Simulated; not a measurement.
# Gap series from Ni(111) / 4.0 Å vacuum / Ni(111)

Wanted: the decay constant and apparent barrier from a series of gaps about Ni(111) / 4.0 Å vacuum / Ni(111).

Method: plane-wave DFT, PBE, PAW files, collinear spin; density and current solved under bias between two reservoirs (Landauer), atoms on ideal sites; PAW set soft_1.

### Step 1. Set-up

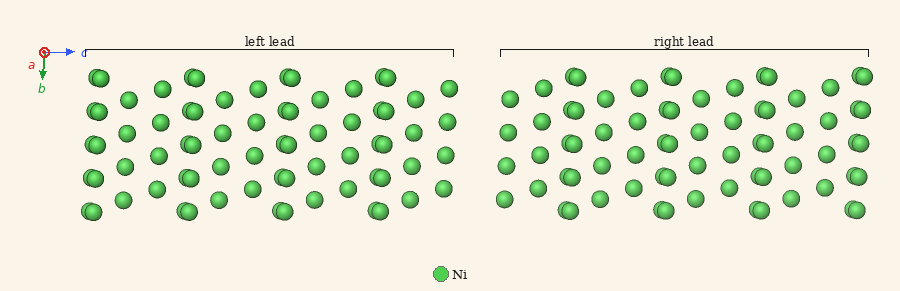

Start, viewed from the side, with the c axis across the page; nickel green. 1×4×1 cells are drawn. Some periodic images of atoms are drawn too.

The cell holds 24 atoms: 24 Ni. Its edges and angles: a = 2.492 Å, b = 2.492 Å, c = 62.761 Å, α = 90.0°, β = 90.0°, γ = 120.0°. It derives from Ni. Regions: left lead, 12 atoms (12 Ni); right lead, 12 atoms (12 Ni). Vacuum lies along c.

### Step 2. Gap of 4.0 Å

The density is solved on a 9×9 mesh with one point along the slab's normal, since vacuum closes the cell; the transmission takes a finer 20×20 mesh, because tunnelling weighs small parts of the zone. The current is taken at 300 K, and the energy step of 0.036 eV resolves that Fermi function; the density is filled with the wider smearing of 0.1 eV, which the coarser mesh needs. The outer part of each lead acts as a reservoir.

Contents of input.yaml:

```yaml
crystal:
  lattice:
    - [2.4918442969, 0.0, 0.0]
    - [-1.2459221485, 2.1580004634, 0.0]
    - [0.0, 0.0, 62.7608116697]
  atoms:
    - { symbol: Ni, position: [0.0, 0.0, 0.1115345677], spin: 1.0 }
    - { symbol: Ni, position: [0.3333333333, 0.6666666667, 0.1439526053], spin: 1.0 }
    - { symbol: Ni, position: [0.6666666667, 0.3333333333, 0.1763706428], spin: 1.0 }
    - { symbol: Ni, position: [0.0, 0.0, 0.2087886803], spin: 1.0 }
    - { symbol: Ni, position: [0.3333333333, 0.6666666667, 0.2412067179], spin: 1.0 }
    - { symbol: Ni, position: [0.6666666667, 0.3333333333, 0.2736247554], spin: 1.0 }
    - { symbol: Ni, position: [0.0, 0.0, 0.306042793], spin: 1.0 }
    - { symbol: Ni, position: [0.3333333333, 0.6666666667, 0.3384608305], spin: 1.0 }
    - { symbol: Ni, position: [0.6666666667, 0.3333333333, 0.370878868], spin: 1.0 }
    - { symbol: Ni, position: [0.0, 0.0, 0.4032969056], spin: 1.0 }
    - { symbol: Ni, position: [0.3333333333, 0.6666666667, 0.4357149431], spin: 1.0 }
    - { symbol: Ni, position: [0.6666666667, 0.3333333333, 0.4681329806], spin: 1.0 }
    - { symbol: Ni, position: [0.3333333333, 0.6666666667, 0.5318670194], spin: 1.0 }
    - { symbol: Ni, position: [0.6666666667, 0.3333333333, 0.5642850569], spin: 1.0 }
    - { symbol: Ni, position: [0.0, 0.0, 0.5967030944], spin: 1.0 }
    - { symbol: Ni, position: [0.3333333333, 0.6666666667, 0.629121132], spin: 1.0 }
    - { symbol: Ni, position: [0.6666666667, 0.3333333333, 0.6615391695], spin: 1.0 }
    - { symbol: Ni, position: [0.0, 0.0, 0.693957207], spin: 1.0 }
    - { symbol: Ni, position: [0.3333333333, 0.6666666667, 0.7263752446], spin: 1.0 }
    - { symbol: Ni, position: [0.6666666667, 0.3333333333, 0.7587932821], spin: 1.0 }
    - { symbol: Ni, position: [0.0, 0.0, 0.7912113197], spin: 1.0 }
    - { symbol: Ni, position: [0.3333333333, 0.6666666667, 0.8236293572], spin: 1.0 }
    - { symbol: Ni, position: [0.6666666667, 0.3333333333, 0.8560473947], spin: 1.0 }
    - { symbol: Ni, position: [0.0, 0.0, 0.8884654323], spin: 1.0 }
magnetization:
  spin_polarized: true
kpoints:
  mp_grid: { grid: [9, 9, 1] }
hamiltonian:
  xc: pbe
  pseudopotentials: { kind: paw, paw: { folder: soft_1 } }
scf:
  occupations: { method: fermi_dirac, width: 0.1 }
  max_iter: 80
output:
  current_voltage:
    leads: [[5, 6], [17, 18]]
    bias: [0.4, 0.8]
    kmesh: [20, 20]
    de: 0.036
    electrode_ends: [11, 12]
  write_potential: true
  write_density: true
  volumetric_format: npy
  elf: true
```

Run with:

```console
> dft run input.yaml --threads 4 --pin off --max-ram 15360MiB --backend cpu --events-out ev --progress --plain --runs-dir out
```

Numbers of over 12 decimals in the logs are rounded to 6 here.

The log of the run:

```text
Engine: dft, aarch64-unknown-linux-gnu
Pseudopotentials: kind: paw
Pseudopotential: Ni, paw, valence charge 18, recommended cutoff 420 eV (normal), soft_1/Ni.paw
Functional definition: PBE
  parameter kappa = 0.804
  parameter beta = 0.066725
  exchange = pbe_x(kappa = kappa, mu = beta*pi^2/3)
  correlation = pbe_c(beta = beta)
Crystal: 24 atoms, lattice volume = 337.490 Å³
Basis set: ecut = 420 eV, 6371 PW (Γ)
Bands: 274, of which v1, the nominal top of the filled ones, is band 216 counted from 1 (215 counted from 0)
Symmetry: 12 space group operations
Space group: P-3m1 (ITA 164), of the structure as read, at distance tolerance 7.0e-5 Å
Magnetic group: BNS 164.85 (UNI 1315), of the structure as read, at distance tolerance 7.0e-5 Å
k-points: 12 of 81
Non-local potential: Ni, projectors of the file, l = 0: 3, l = 1: 2, l = 2: 3, l = 3: 1
PAW form: soft (Blöchl's): semilocal exchange-correlation on the pseudo side does not see the compensation charge
PAW one-centre angular grid: Ni, 590 points (default); XC on 64 Gauss nodes
Initial density: superposition of atomic densities (neutral atoms: chi_scale 0, normalization atom)
Starting moments: Σ|m| = 24 μB on 24 of 24 sites
Initial wavefunctions: pseudopotential atomic-orbital guess
Functional: x = pbe(κ = 0.804, μ = 0.219515), c = pbe(β = 0.066725)
SCF iter   1: F=—  HF=-140134.368175 eV  |F-HF|=—  |Δ(HF+E_count)|=         —  Δρ=4.02e-2 (↑3.17e-2 ↓4.02e-2)  dr2=2.28e1  dr2_m=3.45e-1  M=20.611 μB ∫|m|=21.868 μB  β_m=0.30  ethr=3.10e-3  ⟨swp⟩=6.5  Hψ=25327  notcnv=0  defer=432
Mixer restart at iter 1: flushing history
preconditioner: auto → LDOS  [metal: Δε(μ)=0.007 eV  Ē_g=8.714 eV  σ=0.100 eV  W_gap=0.02  n_scr=56 (ndim 8)  ℏωp=31.3 eV  f_vac=0.200  D(μ)=40.28/eV (n_scr^D=530)]
spin=Collinear: LDOS preconditioning applied to the charge; magnetization (m = ρ↑ − ρ↓) channel mixes plain (no charge-response kernel on spin).
SCF iter   2: F=—  HF=-140134.742476 eV  |F-HF|=—  |Δ(HF+E_count)|=   3.74e-1  Δρ=1.80e-2 (↑9.45e-3 ↓1.80e-2)  dr2=9.67e-1  dr2_m=3.78e-1  M=18.448 μB ∫|m|=20.018 μB  β_m=0.30  ethr=3.10e-3  ⟨swp⟩=2.0  Hψ=9878  notcnv=0  defer=725
SCF iter   3: F=—  HF=-140141.525876 eV  |F-HF|=—  |Δ(HF+E_count)|=    6.78e0  Δρ=1.66e-2 (↑9.70e-3 ↓1.66e-2)  dr2=2.93e-1  dr2_m=4.63e-1  M=17.553 μB ∫|m|=19.301 μB  β_m=0.42  ethr=2.24e-4  ⟨swp⟩=2.3  Hψ=10414  notcnv=0  defer=725
SCF iter   4: F=—  HF=-140147.954392 eV  |F-HF|=—  |Δ(HF+E_count)|=    6.43e0  Δρ=1.78e-2 (↑7.14e-3 ↓1.78e-2)  dr2=4.07e-1  dr2_m=4.31e-1  M=16.086 μB ∫|m|=18.085 μB  β_m=0.44  ethr=6.78e-5  ⟨swp⟩=2.2  Hψ=12693  notcnv=0  defer=732
SCF iter   5: F=—  HF=-140150.805999 eV  |F-HF|=—  |Δ(HF+E_count)|=    2.85e0  Δρ=9.44e-3 (↑6.29e-3 ↓9.44e-3)  dr2=6.35e-1  dr2_m=1.02e-1  M=15.125 μB ∫|m|=17.249 μB  β_m=0.47  ethr=6.78e-5  ⟨swp⟩=2.2  Hψ=12562  notcnv=0  defer=742
SCF iter   6: F=—  HF=-140151.331613 eV  |F-HF|=—  |Δ(HF+E_count)|=   5.26e-1  Δρ=5.76e-3 (↑2.44e-3 ↓5.76e-3)  dr2=1.95e-1  dr2_m=2.88e-2  M=14.007 μB ∫|m|=16.333 μB  β_m=0.52  ethr=6.78e-5  ⟨swp⟩=2.8  Hψ=13966  notcnv=0  defer=771
SCF iter   7: F=—  HF=-140151.537528 eV  |F-HF|=—  |Δ(HF+E_count)|=   2.06e-1  Δρ=1.56e-3 (↑1.52e-3 ↓1.56e-3)  dr2=4.95e-2  dr2_m=6.04e-4  M=14.249 μB ∫|m|=16.518 μB  β_m=0.43  ethr=4.51e-5  ⟨swp⟩=2.0  Hψ=9878  notcnv=0  defer=776
SCF iter   8: F=—  HF=-140151.549143 eV  |F-HF|=—  |Δ(HF+E_count)|=   1.16e-2  Δρ=6.54e-4 (↑6.54e-4 ↓4.00e-4)  dr2=1.74e-3  dr2_m=3.04e-4  M=14.324 μB ∫|m|=16.574 μB  β_m=0.48  ethr=1.15e-5  ⟨swp⟩=2.0  Hψ=8767  notcnv=0  defer=776
SCF iter   9: F=—  HF=-140151.550114 eV  |F-HF|=—  |Δ(HF+E_count)|=   9.71e-4  Δρ=2.49e-4 (↑2.49e-4 ↓2.42e-4)  dr2=4.16e-4  dr2_m=1.03e-4  M=14.322 μB ∫|m|=16.561 μB  β_m=0.58  ethr=4.02e-7  ⟨swp⟩=2.5  Hψ=12356  notcnv=0  defer=776
SCF iter  10: F=—  HF=-140151.550650 eV  |F-HF|=—  |Δ(HF+E_count)|=   5.36e-4  Δρ=2.33e-4 (↑1.66e-4 ↓2.33e-4)  dr2=2.53e-4  dr2_m=3.99e-5  M=14.331 μB ∫|m|=16.564 μB  β_m=0.69  ethr=9.63e-8  ⟨swp⟩=2.1  Hψ=9608  notcnv=0  defer=776
SCF iter  11: F=—  HF=-140151.550936 eV  |F-HF|=—  |Δ(HF+E_count)|=   2.86e-4  Δρ=1.82e-4 (↑1.12e-4 ↓1.82e-4)  dr2=1.81e-4  dr2_m=1.08e-5  M=14.337 μB ∫|m|=16.565 μB  β_m=0.64  ethr=5.86e-8  ⟨swp⟩=2.0  Hψ=9188  notcnv=0  defer=776
SCF iter  12: F=—  HF=-140151.550898 eV  |F-HF|=—  |Δ(HF+E_count)|=   3.80e-5  Δρ=1.34e-4 (↑5.14e-5 ↓1.34e-4)  dr2=7.02e-5  dr2_m=9.78e-6  M=14.346 μB ∫|m|=16.570 μB  β_m=0.57  ethr=4.19e-8  ⟨swp⟩=2.2  Hψ=11876  notcnv=0  defer=776
SCF iter  13: F=—  HF=-140151.550955 eV  |F-HF|=—  |Δ(HF+E_count)|=   5.67e-5  Δρ=4.58e-5 (↑1.45e-5 ↓4.58e-5)  dr2=9.99e-6  dr2_m=1.40e-6  M=14.342 μB ∫|m|=16.567 μB  β_m=0.62  ethr=1.62e-8  ⟨swp⟩=2.4  Hψ=9956  notcnv=0  defer=776
SCF iter  14: F=—  HF=-140151.550963 eV  |F-HF|=—  |Δ(HF+E_count)|=   8.63e-6  Δρ=1.74e-5 (↑7.87e-6 ↓1.74e-5)  dr2=1.45e-6  dr2_m=2.02e-7  M=14.340 μB ∫|m|=16.566 μB  β_m=0.64  ethr=2.31e-9  ⟨swp⟩=2.2  Hψ=10914  notcnv=0  defer=776
SCF iter  15: F=—  HF=-140151.550963 eV  |F-HF|=—  |Δ(HF+E_count)|=   1.71e-7  Δρ=6.71e-6 (↑2.92e-6 ↓6.71e-6)  dr2=2.52e-7  dr2_m=2.95e-8  M=14.340 μB ∫|m|=16.565 μB  β_m=0.71  ethr=3.35e-10  ⟨swp⟩=2.0  Hψ=10274  notcnv=0  defer=776
SCF iter  16: F=—  HF=-140151.550963 eV  |F-HF|=—  |Δ(HF+E_count)|=   4.37e-8  Δρ=4.41e-6 (↑3.67e-6 ↓4.41e-6)  dr2=1.68e-7  dr2_m=8.11e-9  M=14.340 μB ∫|m|=16.565 μB  β_m=0.63  ethr=5.83e-11  ⟨swp⟩=2.4  Hψ=11907  notcnv=0  defer=776
SCF iter  17: F=—  HF=-140151.550963 eV  |F-HF|=—  |Δ(HF+E_count)|=   2.29e-8  Δρ=4.87e-6 (↑1.97e-6 ↓4.87e-6)  dr2=3.11e-7  dr2_m=8.20e-9  M=14.340 μB ∫|m|=16.565 μB  β_m=0.65  ethr=3.88e-11  ⟨swp⟩=2.1  Hψ=9786  notcnv=0  defer=776
SCF iter  18: F=—  HF=-140151.550963 eV  |F-HF|=—  |Δ(HF+E_count)|=   5.18e-9  Δρ=3.08e-6 (↑1.28e-6 ↓3.08e-6)  dr2=1.00e-7  dr2_m=2.96e-9  M=14.340 μB ∫|m|=16.565 μB  β_m=0.59  ethr=2.31e-11  ⟨swp⟩=12.1  Hψ=31374  notcnv=0
SCF iter  19: F=-140151.550963 eV  HF=-140151.550963 eV  |F-HF|=1.15e-8  |Δ(HF+E_count)|=   2.27e-9  Δρ=1.10e-6 (↑6.20e-7 ↓1.10e-6)  dr2=1.22e-8  dr2_m=3.57e-10  M=14.340 μB ∫|m|=16.565 μB  ethr=2.31e-11  ⟨swp⟩=2.7  Hψ=12943  notcnv=0
SCF 1 converged in 19 iterations: F = -140151.550963 eV  dr2 = 1.22e-8
  greatest PAW one-centre occupation: 1.001 electrons in one spin orbital (limit 2), on the Ni atom at site 12 (counted from 0), in its partial waves of l = 1
bias +0 V, iteration  1: dr2 1.15e-1 eV, mean Fermi level 12.7670 eV
bias +0 V, iteration  2: dr2 4.16e-2 eV, mean Fermi level 12.7683 eV
bias +0 V, iteration  3: dr2 4.70e-3 eV, mean Fermi level 12.7648 eV
bias +0 V, iteration  4: dr2 1.18e-2 eV, mean Fermi level 12.7710 eV
bias +0 V, iteration  5: dr2 2.03e-2 eV, mean Fermi level 12.7668 eV
bias +0 V, iteration  6: dr2 2.34e-3 eV, mean Fermi level 12.7697 eV
bias +0 V, iteration  7: dr2 4.83e-4 eV, mean Fermi level 12.7678 eV
bias +0 V, iteration  8: dr2 3.29e-4 eV, mean Fermi level 12.7684 eV
bias +0 V, iteration  9: dr2 2.25e-4 eV, mean Fermi level 12.7675 eV
bias +0 V, iteration 10: dr2 8.67e-4 eV, mean Fermi level 12.7683 eV
bias +0 V, iteration 11: dr2 2.52e-4 eV, mean Fermi level 12.7673 eV
bias +0 V, iteration 12: dr2 3.44e-5 eV, mean Fermi level 12.7679 eV
bias +0 V, iteration 13: dr2 1.11e-5 eV, mean Fermi level 12.7674 eV
bias +0 V, iteration 14: dr2 1.17e-5 eV, mean Fermi level 12.7677 eV
bias +0 V, iteration 15: dr2 5.78e-6 eV, mean Fermi level 12.7674 eV
bias +0 V, iteration 16: dr2 2.78e-6 eV, mean Fermi level 12.7675 eV
bias +0 V, iteration 17: dr2 7.79e-7 eV, mean Fermi level 12.7676 eV
bias +0 V, iteration 18: dr2 3.60e-7 eV, mean Fermi level 12.7675 eV
bias +0 V, iteration 19: dr2 1.83e-7 eV, mean Fermi level 12.7676 eV
bias +0 V, iteration 20: dr2 9.67e-8 eV, mean Fermi level 12.7675 eV
bias +0.4 V, iteration  1: dr2 1.76e3 eV, mean Fermi level 12.7631 eV
bias +0.4 V, iteration  2: dr2 1.09e3 eV, mean Fermi level 12.7653 eV
bias +0.4 V, iteration  3: dr2 8.22e0 eV, mean Fermi level 12.7810 eV
bias +0.4 V, iteration  4: dr2 3.39e0 eV, mean Fermi level 12.7002 eV
bias +0.4 V, iteration  5: dr2 1.79e0 eV, mean Fermi level 12.7732 eV
bias +0.4 V, iteration  6: dr2 4.99e-1 eV, mean Fermi level 12.7681 eV
bias +0.4 V, iteration  7: dr2 6.17e-1 eV, mean Fermi level 12.7540 eV
bias +0.4 V, iteration  8: dr2 6.62e-2 eV, mean Fermi level 12.7696 eV
bias +0.4 V, iteration  9: dr2 3.04e-1 eV, mean Fermi level 12.7625 eV
bias +0.4 V, iteration 10: dr2 2.54e-2 eV, mean Fermi level 12.7692 eV
bias +0.4 V, iteration 11: dr2 1.42e-2 eV, mean Fermi level 12.7654 eV
bias +0.4 V, iteration 12: dr2 3.00e-3 eV, mean Fermi level 12.7670 eV
bias +0.4 V, iteration 13: dr2 1.60e-3 eV, mean Fermi level 12.7679 eV
bias +0.4 V, iteration 14: dr2 6.59e-4 eV, mean Fermi level 12.7673 eV
bias +0.4 V, iteration 15: dr2 5.09e-4 eV, mean Fermi level 12.7679 eV
bias +0.4 V, iteration 16: dr2 5.07e-4 eV, mean Fermi level 12.7674 eV
bias +0.4 V, iteration 17: dr2 2.34e-4 eV, mean Fermi level 12.7676 eV
bias +0.4 V, iteration 18: dr2 5.04e-5 eV, mean Fermi level 12.7678 eV
bias +0.4 V, iteration 19: dr2 3.17e-5 eV, mean Fermi level 12.7675 eV
bias +0.4 V, iteration 20: dr2 5.98e-5 eV, mean Fermi level 12.7677 eV
[...]
bias +0.8 V, iteration 15: dr2 8.03e-6 eV, mean Fermi level 12.7676 eV
bias +0.8 V, iteration 16: dr2 2.07e-5 eV, mean Fermi level 12.7677 eV
bias +0.8 V, iteration 17: dr2 1.10e-5 eV, mean Fermi level 12.7676 eV
bias +0.8 V, iteration 18: dr2 1.94e-6 eV, mean Fermi level 12.7676 eV
bias +0.8 V, iteration 19: dr2 6.91e-7 eV, mean Fermi level 12.7676 eV
bias +0.8 V, iteration 20: dr2 6.32e-7 eV, mean Fermi level 12.7676 eV
bias +0.8 V, iteration 21: dr2 2.07e-7 eV, mean Fermi level 12.7676 eV
bias +0.8 V, iteration 22: dr2 3.58e-7 eV, mean Fermi level 12.7676 eV
bias +0.8 V, iteration 23: dr2 1.76e-7 eV, mean Fermi level 12.7676 eV
bias +0.8 V, iteration 24: dr2 1.64e-7 eV, mean Fermi level 12.7676 eV
bias +0.8 V, iteration 25: dr2 2.38e-7 eV, mean Fermi level 12.7676 eV
bias +0.8 V, iteration 26: dr2 2.04e-8 eV, mean Fermi level 12.7676 eV
transmission: 238 of 2376 steps passed
transmission: 481 of 2376 steps passed
[...]
transmission: 2376 of 2376 steps passed
WARN: The output density's exchange-correlation potential varies sharply where the density is thin. Do not read a vacuum level from v_tot or v_xc, or from such a field of the output density. On a cell that repeats whose density bears no net charge and no dipole along the vacuum's axis use v_es (v_loc + v_h of the components); under efield.dipole_correction with no amplitude use v_es + v_field, which holds any externa [...]
SCF converged after 19 iterations
Magnetization: 14.3399 μB (223.1700 up, 208.8300 down)
Absolute magnetization: 16.5913 μB (∫|ρ↑−ρ↓|, with the PAW one-centre terms)
Spin contamination: 0.1741 ħ² per cell (⟨S²⟩ above its minimum at these occupations)
Per-site moments (μB) at R_I (Å): [(0.675106, 1.027886), (0.668753, 1.027886), (0.627207, 1.027886), (0.613339, 1.027886), (0.615731, 1.027886), (0.618252, 1.027886), (0.619306, 1.027886), (0.617377, 1.027886), (0.612817, 1.027886), (0.623852, 1.027886), (0.668386, 1.027886), (0.676386, 1.027886), (0.676386, 1.027886), (0.668386, 1.027886), (0.623852, 1.027886), (0.612817, 1.027886), (0.617377, 1.027886), (0.619306, 1.027886), (0.618252, 1.027886), (0.615731, 1.027886), (0.613339, 1.027886), (0.627207, 1.027886), (0.668753, 1.027886), (0.675106, 1.027886)]
Free energy (F): -140151.550963 eV
Harris-Foulkes:  -140151.550963 eV  (|F-HF|=1.15e-8)
Internal energy: -140150.213934 eV  (E = F + TS)
E sigma→0 (E₀):  -140150.882449 eV
Entropy (-TS):   -1.337029 eV (-55.710 meV/atom)
Fermi energy:    12.765136 eV
--- Per-component energies (eV) ---
  E_band       = -9125.669784
  E_kinetic    = 8132.086870
  E_local      = -1103599.119230  (includes V_loc(G=0)·N_el)
  E_nonlocal   = -2814.880809
  E_hartree    = 553503.923772
  E_xc         = -2701.497666
  E_vxc        = -3484.958848  (∫ρ·V_xc dr)
  E_paw        = -39756.761799  (= ΣΔE_a)
  E_vpaw       = -14366.653569  (= ΣTr[D̂ρ^β])
  E_aug_tail   = 0.025204  (compensation charges beyond the density's cutoff)
  E_ewald      = 447086.009723
  E_smearing   = -1.337029  (= −TS)
  E_closure    = 0.000000  (closes the sum)
  Σ components = -140151.550963   (vs F -140151.550963, Δ=0.00e0)
--- Band table (eV; the first three rows and the last of 24) ---
  k-point 0 ↑: bands = [... 212 lower, 11.7174, 11.7389, 11.7389, 11.7391, 11.7391, 11.8732, 11.8732, 11.8734, ... 54 higher]
  k-point 1 ↑: bands = [... 212 lower, 11.6649, 11.6752, 11.6754, 11.7335, 11.7661, 11.7664, 11.8363, 11.8876, ... 54 higher]
  k-point 2 ↑: bands = [... 212 lower, 11.7527, 11.7530, 11.8232, 11.8235, 11.9129, 11.9141, 11.9146, 11.9715, ... 54 higher]
  k-point 11 ↓: bands = [... 212 lower, 12.8864, 12.8866, 12.8909, 12.8909, 17.7048, 17.7048, 17.7086, 17.7087, ... 54 higher]
--- Current–voltage curve ---
  leads      : [5, 6] from 7.00 to 29.38 and [17, 18] from 33.38 to 55.76 Å, reservoirs outside 21.24 and 41.52
  electrodes : end at 29.38 and 33.38 Å
  density    : 289 bands, filled at a thermal energy of 1.000e-1 eV; current at 300 K
  bias (V)   current (A)   every other point   every other energy   edges, levels   drop (V)   electrons moved   misfit (meV)   iterations
        +0      0.0000e0            0.0000e0             0.0000e0        0.0000e0     +0.000            0.00e0           20.7   20
      +0.4     5.6169e-6           5.4036e-6            5.6052e-6       6.4575e-8     +0.377           5.61e-3           21.0   27
      +0.8     1.0416e-5           1.0774e-5            1.0425e-5       4.5952e-8     +0.759           1.08e-2           21.6   26
  At 0 V the conductance is 1.6804e-5 S, 3.1249e14 S/m².
```

The job ended after 32 min (4 threads of Arm Neoverse V1, shared host; peak memory 4.7 GiB; 2.1 h of CPU time).

Numbers from this step:

| Property | Result |
| --- | --- |
| free energy | -140151.5510 eV |
| energy at zero smearing | -140150.8824 eV |
| Fermi energy | 12.77 eV |
| magnetization | 14.34 μB |
| absolute magnetization | 16.59 μB |
| conductance at 0 V | 3.12e14 S/m² |
| conductance at 0 V per cell | 0.2169 G₀ |
| current at 0.4 V | 5.62e-6 A |
| voltage drop at 0.4 V | 0.3768 V |
| current at 0.8 V | 1.04e-5 A |
| voltage drop at 0.8 V | 0.7587 V |
| cell area | 5.377 Å² |
| I/V at the lowest positive bias, per cell | 0.1812 G₀ |

Cell area 5.377 Å². Table of current through one cell by bias:

| bias (V) | I (μA) | current ampere up (μA) | current_ampere down (μA) |
| --- | --- | --- | --- |
| 0.000 | 0 | 0 | 0 |
| 0.400 | 5.62 | 2.17 | 3.44 |
| 0.800 | 10.4 | 4.30 | 6.11 |

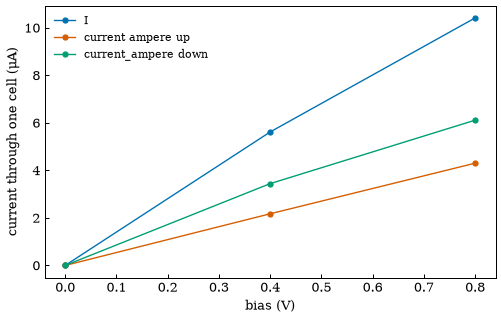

Current through one cell against bias.

Curves for up to five of the biases; the window between the two Fermi levels is ±V/2. Transmission per spin, zone mean, spin up against energy, zero at the mean Fermi level; read off at these points:

| energy (eV) | 0 V | 0.4 V | 0.8 V |
| --- | --- | --- | --- |
| -0.684 | - | - | 0.132 |
| -0.612 | - | - | 0.122 |
| -0.540 | - | - | 0.133 |
| -0.432 | - | 0.115 | 0.133 |
| -0.360 | - | 0.118 | 0.142 |
| -0.288 | 0.122 | 0.121 | 0.145 |
| -0.216 | 0.126 | 0.126 | 0.132 |
| -0.108 | 0.141 | 0.133 | 0.129 |
| -0.036 | 0.147 | 0.138 | 0.123 |
| 0.000 | 0.150 | 0.142 | 0.126 |
| 0.036 | 0.152 | 0.147 | 0.129 |
| 0.108 | 0.156 | 0.142 | 0.134 |
| 0.216 | 0.159 | 0.151 | 0.147 |
| 0.288 | 0.157 | 0.157 | 0.156 |
| 0.360 | - | 0.162 | 0.161 |
| 0.432 | - | 0.168 | 0.166 |
| 0.540 | - | - | 0.162 |
| 0.612 | - | - | 0.167 |
| 0.684 | - | - | 0.171 |

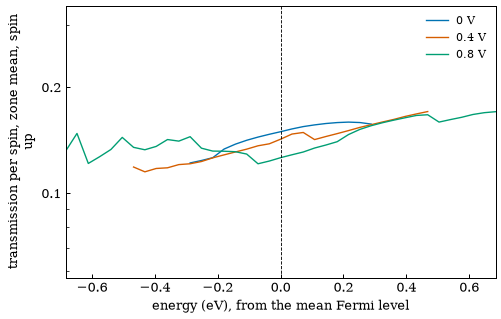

Transmission per spin, zone mean, spin up against energy.

Curves for up to five of the biases; the window between the two Fermi levels is ±V/2. Transmission per spin, zone mean, spin down against energy, zero at the mean Fermi level; read off at these points:

| energy (eV) | 0 V | 0.4 V | 0.8 V |
| --- | --- | --- | --- |
| -0.684 | - | - | 0.111 |
| -0.612 | - | - | 0.140 |
| -0.540 | - | - | 0.198 |
| -0.432 | - | 0.211 | 0.223 |
| -0.360 | - | 0.226 | 0.214 |
| -0.288 | 0.240 | 0.262 | 0.240 |
| -0.216 | 0.286 | 0.295 | 0.202 |
| -0.180 | 0.304 | 0.239 | 0.202 |
| -0.108 | 0.274 | 0.238 | 0.222 |
| -0.036 | 0.281 | 0.246 | 0.238 |
| 0.000 | 0.283 | 0.255 | 0.170 |
| 0.036 | 0.290 | 0.219 | 0.158 |
| 0.072 | 0.297 | 0.202 | 0.158 |
| 0.108 | 0.271 | 0.201 | 0.173 |
| 0.216 | 0.177 | 0.181 | 0.189 |
| 0.288 | 0.167 | 0.185 | 0.188 |
| 0.360 | - | 0.168 | 0.187 |
| 0.432 | - | 0.170 | 0.191 |
| 0.540 | - | - | 0.167 |
| 0.612 | - | - | 0.171 |
| 0.684 | - | - | 0.170 |

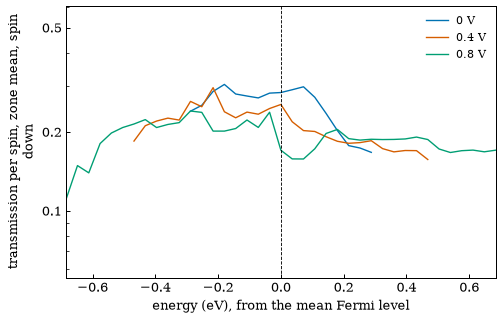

Transmission per spin, zone mean, spin down against energy.

[end of part 1 of 2]

[Logs are printed without paths, hosts, clocks, repeated set-up lines and the standing remarks that a program may print on its own settings, such as how far it seeks lower states.]

[Hosts, paths, dates, database ids (printed as entryN), source tags and the programs' standing remarks are cut or masked in the printed files.]
